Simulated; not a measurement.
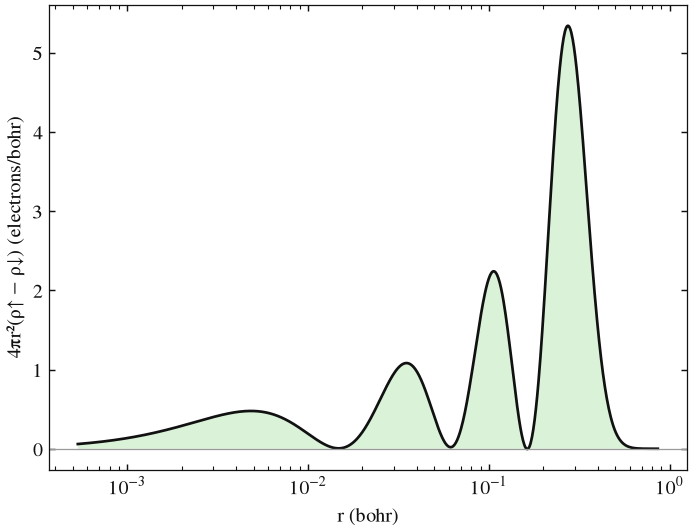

Pu⁶⁵⁺ (Z = 94, 29 electrons); electrons: [Ar] 3d10 4s1 (high spin). Theory: scalar-relativistic Kohn-Sham, LB94 model potential, spin-polarised, spherical densities, finite nucleus (computed with the in-house radial solver).

The plot shows the radial spin density.

What does the plot show?

The curve integrates to 1 unpaired electron, held by 4s (+1). Its largest value, 5.34 electrons/bohr, lies near r = 0.27 bohr. Regions of the opposite sign are negligible.

The run behind this took 0.29 s (wall time) on one thread (processor not recorded).
